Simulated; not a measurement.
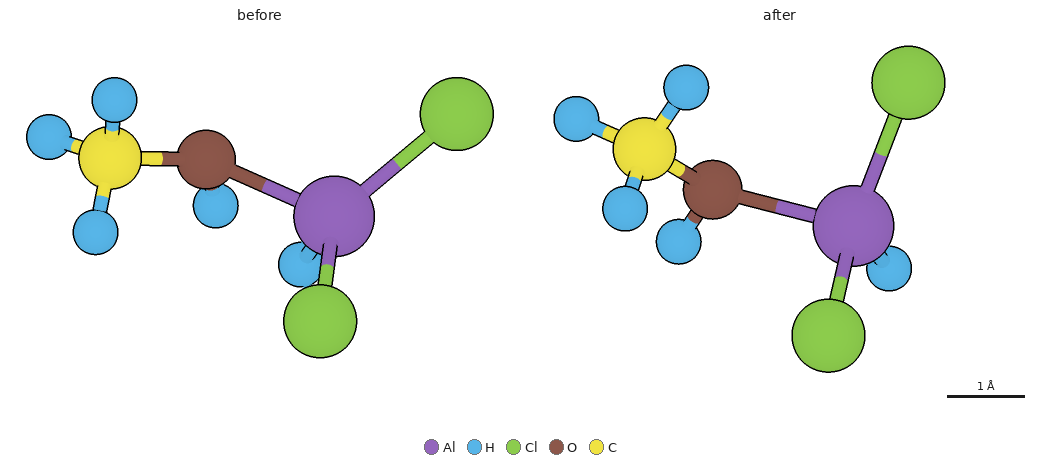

The structure of CH$_{5}$AlCl$_{2}$O (started from a transition state, displaced along its imaginary mode) before (left) and after (right) a relaxation, at one scale.

A ball-and-stick model, seen from a free direction.

All numbers below come from an electronic-structure code, RKS PBE0-D4/def2-TZVP.

The input:
```yaml
crystal:
  periodic: [false, false, false]
  atoms:
    - {symbol: Al, position_ang: [-1.477053, 0.325995, -0.177960]}
    - {symbol: H, position_ang: [-1.654610, -1.071666, 0.679645]}
    - {symbol: Cl, position_ang: [-1.352598, 0.027396, -2.260889]}
    - {symbol: Cl, position_ang: [-2.513976, 1.968885, 0.576008]}
    - {symbol: H, position_ang: [-0.286289, -0.733009, 0.803565]}
    - {symbol: O, position_ang: [0.187612, 0.001697, 0.609415]}
    - {symbol: C, position_ang: [1.522147, -0.116343, 0.043627]}
    - {symbol: H, position_ang: [1.914777, 0.880088, -0.179842]}
    - {symbol: H, position_ang: [2.164162, -0.586614, 0.783376]}
    - {symbol: H, position_ang: [1.495927, -0.696529, -0.876844]}
basis:
  gaussian: {orbitals: def2-TZVP}
hamiltonian: {xc: pbe0, dispersion: d4}
relax: {f_tol: 0.005, max_steps: 200}
```

Command:
```bash
dft run in.yaml --threads 8 --pin off --events-out ev --progress --plain --max-ram 19148MiB
```

Summarise the run.

Over 18 geometry steps the energy falls by 21.2 kcal/mol. The largest force component goes from 5.7 to 0.0033 eV/Å. The atom that moves furthest after the best rigid fit is Cl4 (1.12 Å). Largest moves by element: Cl 1.12 Å, H 0.90 Å, O 0.48 Å, Al 0.23 Å, C 0.22 Å. Among the contacts that change: Al1–H2 1.649 → 1.575 Å, Al1–O6 1.870 → 1.942 Å, H5–O6 0.896 → 0.964 Å, Al1–Cl4 2.084 → 2.119 Å. Among the angles between lasting bonds that change: Al1–O6–H5 76.3° → 112.4°, H2–Al1–O6 74.3° → 99.9°, Cl4–Al1–O6 115.3° → 100.2°. The run took 48 s on 8 threads of Arm Neoverse V1, with other jobs on the host.
